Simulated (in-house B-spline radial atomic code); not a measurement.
**Pt²⁺ in a hard spherical wall**

Wanted: the cost of confining Pt²⁺, radius by radius. More than one configuration is followed.

Method: scalar-relativistic (spin-free one-electron X2C) PBE, spherical fractional occupations, Fermi nucleus, basis-set limit. Code: in-house B-spline radial atomic code version 1.

## 1. The system

- element: platinum (Z = 78)
- charge: +2
- electrons: 76
- configuration: [Xe] 4f14 5d8
- Hamiltonian: scalar-relativistic (X2C)
- nucleus: Fermi, rms radius 5.427 fm

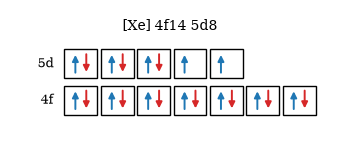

The shells outside the core, filled by Hund's rule for the drawing.

The boxes only draw the filling; these runs are spin-restricted and spherical.

Settings, as recorded:

```ini
Z = 78
electrons = 76.0
configuration = [Xe] 4f14 5d8
hamiltonian = x2c
method = pbe,pbe
spin_polarised = False
nucleus = fermi
rms_radius = 5.427
mass_number = 195
atomic_mass = 194.964794325
speed_of_light = 137.035999084
```

This reference run was done before. Its total energy is -18414.935118 hartree, and its levels are (the highest eight at most):

```tsv
orbital	occupation	energy (eV)	<r> (bohr)
3d	10	-2135.87	0.1704
4s	2	-713.87	0.4151
4p	6	-541.97	0.4410
4d	10	-327.00	0.4684
5s	2	-122.32	0.9529
4f	14	-91.012	0.5163
5p	6	-77.076	1.098
5d	8	-25.846	1.558
```

## 2. Wall at 4.69 bohr, configuration [Xe] 4f14 5d8

Changes to the settings of step 1:

```diff
@@ -11 +11,2 @@
 speed_of_light = 137.035999084
+wall_radius = 4.69
```

From the run's result record (rounded, not every field):

```text
{
  "status": "converged",
  "iterations": 10,
  "energy [hartree]": {"total": -18414.9195676, "kinetic": 21079.3660167, "nuclear": -46270.4522626, "coulomb": 7136.92881847, "xc": -360.762140168},
  "orbitals [hartree, bohr; first row names the columns]": [
    ["name", "occ", "eps", "<r>"],
    ["1s", 2.0, -2872.2089, 0.016315],
    ["2s", 2.0, -505.12281, 0.071513],
    ["2p", 6.0, -439.77375, 0.064606],
    ["3s", 2.0, -119.25153, 0.18658],
    ["3p", 6.0, -100.10752, 0.18732],
    ["3d", 10.0, -78.472954, 0.1704],
    ["4s", 2.0, -26.215562, 0.41514],
    ["4p", 6.0, -19.898262, 0.44096],
    ["4d", 10.0, -11.998331, 0.46842],
    ["5s", 2.0, -4.4776605, 0.95312],
    ["5p", 6.0, -2.8158267, 1.0988],
    ["4f", 14.0, -3.3260976, 0.51633],
    ["5d", 8.0, -0.93431881, 1.5445]
  ],
  "sum_r [bohr^k]": {"-1": 615.6088, "1": 40.00799, "2": 41.88504},
  "energy_minus_base [hartree]": 0.0155501165
}
```

Run time: 0.13 s. Hardware: 1 thread, shared host.

energy_minus_base is the energy less that of the reference run.

## 3. Wall at 3.13 bohr, configuration [Xe] 4f14 5d8

Changes to the settings of step 2:

```diff
@@ -11,2 +11,2 @@
 speed_of_light = 137.035999084
-wall_radius = 4.69
+wall_radius = 3.13
```

Results of the run:

```text
{
  "status": "converged",
  "iterations": 9,
  "energy [hartree]": {"total": -18414.4512712, "kinetic": 21082.031847, "nuclear": -46289.144268, "coulomb": 7153.81564545, "xc": -361.154495644},
  "orbitals [hartree, bohr; first row names the columns]": [
    ["name", "occ", "eps", "<r>"],
    ["1s", 2.0, -2871.9673, 0.016315],
    ["2s", 2.0, -504.8794, 0.071514],
    ["2p", 6.0, -439.53007, 0.064607],
    ["3s", 2.0, -119.01556, 0.18659],
    ["3p", 6.0, -99.871533, 0.18732],
    ["3d", 10.0, -78.235807, 0.1704],
    ["4s", 2.0, -25.984624, 0.41516],
    ["4p", 6.0, -19.667721, 0.441],
    ["4d", 10.0, -11.768266, 0.46852],
    ["5s", 2.0, -4.2722691, 0.95685],
    ["5p", 6.0, -2.6238876, 1.1037],
    ["4f", 14.0, -3.098479, 0.51724],
    ["5d", 8.0, -0.72971577, 1.4335]
  ],
  "sum_r [bohr^k]": {"-1": 615.8482, "1": 39.17087, "2": 38.26633},
  "energy_minus_base [hartree]": 0.48384649
}
```

It took 0.09 s on 1 thread, shared host.

## 4. Wall at 1.64 bohr, configuration [Xe] 4f14 5d8

Changes to the settings of step 3:

```diff
@@ -11,2 +11,2 @@
 speed_of_light = 137.035999084
-wall_radius = 3.13
+wall_radius = 1.64
```

Results of the run:

```text
{
  "status": "converged",
  "iterations": 9,
  "energy [hartree]": {"total": -18392.1921212, "kinetic": 21176.1587194, "nuclear": -46557.9837508, "coulomb": 7356.39158337, "xc": -366.758673174},
  "orbitals [hartree, bohr; first row names the columns]": [
    ["name", "occ", "eps", "<r>"],
    ["1s", 2.0, -2868.5289, 0.016315],
    ["2s", 2.0, -501.55437, 0.071524],
    ["2p", 6.0, -436.18637, 0.064619],
    ["3s", 2.0, -115.959, 0.1867],
    ["3p", 6.0, -96.814068, 0.18747],
    ["3d", 10.0, -75.146546, 0.1706],
    ["4s", 2.0, -23.177339, 0.41666],
    ["4p", 6.0, -16.88828, 0.44352],
    ["4d", 10.0, -9.0255986, 0.474],
    ["5s", 2.0, -1.9349797, 0.89641],
    ["5p", 6.0, -0.054509863, 0.94551],
    ["4f", 14.0, -0.42407486, 0.52826],
    ["5d", 8.0, 2.6199438, 0.98921]
  ],
  "sum_r [bohr^k]": {"-1": 619.2942, "1": 34.77719, "2": 25.93007},
  "energy_minus_base [hartree]": 22.7429965
}
```

Run time: 0.08 s. Hardware: 1 thread, shared host.

## 5. Wall at 4.69 bohr, configuration [Xe] 4f14 5d7 5f1

Settings, as recorded:

```ini
Z = 78
electrons = 76.0
configuration = [Xe] 4f14 5d7 5f1
hamiltonian = x2c
method = pbe,pbe
spin_polarised = False
nucleus = fermi
rms_radius = 5.427
mass_number = 195
atomic_mass = 194.964794325
speed_of_light = 137.035999084
wall_radius = 4.69
```

Results of the run:

```text
{
  "status": "converged",
  "iterations": 10,
  "energy [hartree]": {"total": -18413.8080951, "kinetic": 21079.025608, "nuclear": -46255.893273, "coulomb": 7123.53565056, "xc": -360.476080631},
  "orbitals [hartree, bohr; first row names the columns]": [
    ["name", "occ", "eps", "<r>"],
    ["1s", 2.0, -2872.397, 0.016315],
    ["2s", 2.0, -505.31222, 0.071513],
    ["2p", 6.0, -439.96336, 0.064606],
    ["3s", 2.0, -119.4355, 0.18658],
    ["3p", 6.0, -100.29151, 0.18732],
    ["3d", 10.0, -78.657757, 0.17039],
    ["4s", 2.0, -26.39799, 0.41514],
    ["4p", 6.0, -20.080693, 0.44096],
    ["4d", 10.0, -12.180736, 0.46839],
    ["5s", 2.0, -4.6474427, 0.95046],
    ["5p", 6.0, -2.9752959, 1.0919],
    ["4f", 14.0, -3.5072075, 0.51587],
    ["5d", 7.0, -1.0599678, 1.5038],
    ["5f", 1.0, 0.086280762, 2.6869]
  ],
  "sum_r [bohr^k]": {"-1": 615.4223, "1": 40.81226, "2": 45.71441},
  "energy_minus_base [hartree]": 1.12702258
}
```

Wall time 0.1 s (1 thread, shared host).

## 6. Wall at 3.13 bohr, configuration [Xe] 4f14 5d7 5f1

Changes to the settings of step 5:

```diff
@@ -11,2 +11,2 @@
 speed_of_light = 137.035999084
-wall_radius = 4.69
+wall_radius = 3.13
```

Results of the run:

```text
{
  "status": "converged",
  "iterations": 9,
  "energy [hartree]": {"total": -18412.9130039, "kinetic": 21082.0268264, "nuclear": -46279.9322899, "coulomb": 7145.95994336, "xc": -360.967483849},
  "orbitals [hartree, bohr; first row names the columns]": [
    ["name", "occ", "eps", "<r>"],
    ["1s", 2.0, -2872.0868, 0.016315],
    ["2s", 2.0, -504.99797, 0.071513],
    ["2p", 6.0, -439.6493, 0.064606],
    ["3s", 2.0, -119.12296, 0.18658],
    ["3p", 6.0, -99.979042, 0.18732],
    ["3d", 10.0, -78.344658, 0.1704],
    ["4s", 2.0, -26.092281, 0.41518],
    ["4p", 6.0, -19.775775, 0.44102],
    ["4d", 10.0, -11.876578, 0.46852],
    ["5s", 2.0, -4.3679634, 0.95431],
    ["5p", 6.0, -2.7099509, 1.0983],
    ["4f", 14.0, -3.2050475, 0.51685],
    ["5d", 7.0, -0.79492498, 1.4213],
    ["5f", 1.0, 0.75516838, 1.8559]
  ],
  "sum_r [bohr^k]": {"-1": 615.7303, "1": 39.46551, "2": 39.30899},
  "energy_minus_base [hartree]": 2.0221138
}
```

Run time: 0.09 s. Hardware: 1 thread, shared host.

## 7. Wall at 1.64 bohr, configuration [Xe] 4f14 5d7 5f1

Changes to the settings of step 6:

```diff
@@ -11,2 +11,2 @@
 speed_of_light = 137.035999084
-wall_radius = 3.13
+wall_radius = 1.64
```

Results of the run:

```text
{
  "status": "converged",
  "iterations": 9,
  "energy [hartree]": {"total": -18388.9159465, "kinetic": 21176.6721665, "nuclear": -46555.8648793, "coulomb": 7357.02096312, "xc": -366.744196879},
  "orbitals [hartree, bohr; first row names the columns]": [
    ["name", "occ", "eps", "<r>"],
    ["1s", 2.0, -2868.5563, 0.016315],
    ["2s", 2.0, -501.56453, 0.071522],
    ["2p", 6.0, -436.20018, 0.064616],
    ["3s", 2.0, -115.92293, 0.18669],
    ["3p", 6.0, -96.77877, 0.18746],
    ["3d", 10.0, -75.115285, 0.17058],
    ["4s", 2.0, -23.162296, 0.41681],
    ["4p", 6.0, -16.876691, 0.44373],
    ["4d", 10.0, -9.0169679, 0.47435],
    ["5s", 2.0, -1.9439791, 0.89649],
    ["5p", 6.0, -0.06321197, 0.94554],
    ["4f", 14.0, -0.4142815, 0.52937],
    ["5d", 7.0, 2.6121658, 0.98916],
    ["5f", 1.0, 5.8906306, 0.98129]
  ],
  "sum_r [bohr^k]": {"-1": 619.2671, "1": 34.7896, "2": 25.97686},
  "energy_minus_base [hartree]": 26.0191712
}
```

Run time: 0.09 s. Hardware: 1 thread, shared host.

## 8. Wall at 4.69 bohr, configuration [Kr] 4d10 4f14 5s2 5p5 5d9

Settings, as recorded:

```ini
Z = 78
electrons = 76.0
configuration = [Kr] 4d10 4f14 5s2 5p5 5d9
hamiltonian = x2c
method = pbe,pbe
spin_polarised = False
nucleus = fermi
rms_radius = 5.427
mass_number = 195
atomic_mass = 194.964794325
speed_of_light = 137.035999084
wall_radius = 4.69
```

Results of the run:

```text
{
  "status": "converged",
  "iterations": 10,
  "energy [hartree]": {"total": -18413.0253141, "kinetic": 21076.9502111, "nuclear": -46258.7793674, "coulomb": 7129.39656385, "xc": -360.592721665},
  "orbitals [hartree, bohr; first row names the columns]": [
    ["name", "occ", "eps", "<r>"],
    ["1s", 2.0, -2872.3531, 0.016315],
    ["2s", 2.0, -505.23973, 0.071513],
    ["2p", 6.0, -439.89268, 0.064605],
    ["3s", 2.0, -119.3617, 0.18658],
    ["3p", 6.0, -100.21793, 0.18732],
    ["3d", 10.0, -78.58246, 0.17039],
    ["4s", 2.0, -26.324799, 0.41513],
    ["4p", 6.0, -20.007391, 0.44093],
    ["4d", 10.0, -12.106422, 0.46829],
    ["4f", 14.0, -3.4307896, 0.5153],
    ["5s", 2.0, -4.5540635, 0.95002],
    ["5p", 5.0, -2.8804933, 1.0928],
    ["5d", 9.0, -0.97373081, 1.521]
  ],
  "sum_r [bohr^k]": {"-1": 615.4597, "1": 40.19085, "2": 42.40282},
  "energy_minus_base [hartree]": 1.9098036
}
```

Run time: 0.1 s. Hardware: 1 thread, shared host.

## 9. Wall at 3.13 bohr, configuration [Kr] 4d10 4f14 5s2 5p5 5d9

Changes to the settings of step 8:

```diff
@@ -11,2 +11,2 @@
 speed_of_light = 137.035999084
-wall_radius = 4.69
+wall_radius = 3.13
```

Results of the run:

```text
{
  "status": "converged",
  "iterations": 9,
  "energy [hartree]": {"total": -18412.5465242, "kinetic": 21079.7634252, "nuclear": -46277.8317899, "coulomb": 7146.51273311, "xc": -360.990892632},
  "orbitals [hartree, bohr; first row names the columns]": [
    ["name", "occ", "eps", "<r>"],
    ["1s", 2.0, -2872.1069, 0.016315],
    ["2s", 2.0, -504.99219, 0.071513],
    ["2p", 6.0, -439.64484, 0.064606],
    ["3s", 2.0, -119.12189, 0.18658],
    ["3p", 6.0, -99.978099, 0.18732],
    ["3d", 10.0, -78.341457, 0.1704],
    ["4s", 2.0, -26.090267, 0.41515],
    ["4p", 6.0, -19.773286, 0.44097],
    ["4d", 10.0, -11.872839, 0.4684],
    ["4f", 14.0, -3.1997295, 0.51622],
    ["5s", 2.0, -4.346028, 0.95376],
    ["5p", 5.0, -2.6860999, 1.098],
    ["5d", 9.0, -0.77086907, 1.4222]
  ],
  "sum_r [bohr^k]": {"-1": 615.7036, "1": 39.34854, "2": 38.77341},
  "energy_minus_base [hartree]": 2.3885935
}
```

It took 0.09 s on 1 thread, shared host.

## 10. Wall at 1.64 bohr, configuration [Kr] 4d10 4f14 5s2 5p5 5d9

Changes to the settings of step 9:

```diff
@@ -11,2 +11,2 @@
 speed_of_light = 137.035999084
-wall_radius = 3.13
+wall_radius = 1.64
```

Results of the run:

```text
{
  "status": "converged",
  "iterations": 9,
  "energy [hartree]": {"total": -18389.516666, "kinetic": 21175.6760502, "nuclear": -46553.0570509, "coulomb": 7354.57729228, "xc": -366.712957482},
  "orbitals [hartree, bohr; first row names the columns]": [
    ["name", "occ", "eps", "<r>"],
    ["1s", 2.0, -2868.5825, 0.016315],
    ["2s", 2.0, -501.57122, 0.071524],
    ["2p", 6.0, -436.20533, 0.064618],
    ["3s", 2.0, -115.97932, 0.1867],
    ["3p", 6.0, -96.834677, 0.18747],
    ["3d", 10.0, -75.164148, 0.1706],
    ["4s", 2.0, -23.205712, 0.41669],
    ["4p", 6.0, -16.917381, 0.44355],
    ["4d", 10.0, -9.054422, 0.47402],
    ["4f", 14.0, -0.45206231, 0.52812],
    ["5s", 2.0, -1.9560438, 0.89602],
    ["5p", 5.0, -0.073635641, 0.94513],
    ["5d", 9.0, 2.6028218, 0.98887]
  ],
  "sum_r [bohr^k]": {"-1": 619.2313, "1": 34.81377, "2": 26.01189},
  "energy_minus_base [hartree]": 25.4184517
}
```

It took 0.08 s on 1 thread, shared host.

## 11. Results

| configuration | radius (bohr) | energy above the free system (eV) | highest level (eV) |
| --- | --- | --- | --- |
| [Xe] 4f14 5d8 | 4.69 | 0.423 | -25.424 (5d) |
| [Xe] 4f14 5d8 | 3.13 | 13.166 | -19.857 (5d) |
| [Xe] 4f14 5d8 | 1.64 | 618.87 | 71.292 (5d) |
| [Xe] 4f14 5d7 5f1 | 4.69 | 30.668 | 2.348 (5f) |
| [Xe] 4f14 5d7 5f1 | 3.13 | 55.025 | 20.549 (5f) |
| [Xe] 4f14 5d7 5f1 | 1.64 | 708.02 | 160.29 (5f) |
| [Kr] 4d10 4f14 5s2 5p5 5d9 | 4.69 | 51.968 | -26.497 (5d) |
| [Kr] 4d10 4f14 5s2 5p5 5d9 | 3.13 | 64.997 | -20.976 (5d) |
| [Kr] 4d10 4f14 5s2 5p5 5d9 | 1.64 | 691.67 | 70.826 (5d) |

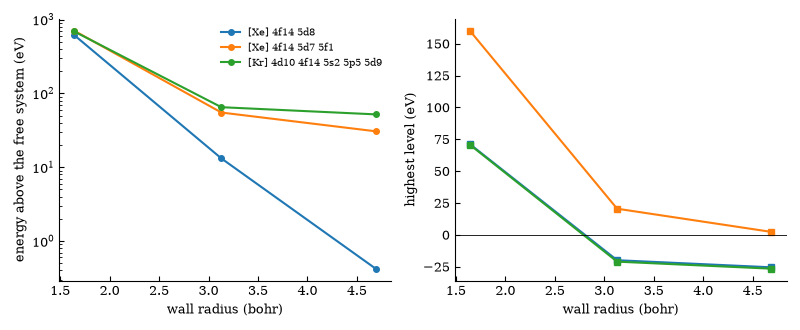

Energy above the free reference (left, logarithmic; it includes the excitation energy of the other configurations) and the highest occupied level (right).

What this shows: For [Xe] 4f14 5d8 the energy above the free reference is 0.423 eV at 4.69 bohr and 618.87 eV at 1.64 bohr. Its highest level passes zero between 3.13 and 1.64 bohr; in smaller spheres the level is positive, pushed up by confinement, and the wall keeps the electron in. Of [Xe] 4f14 5d8 and [Xe] 4f14 5d7 5f1, the first stays lower at every radius that both share. At 1.64 bohr the lowest of all 3 is [Xe] 4f14 5d8. A hard wall is a crude model of an atom's surroundings.
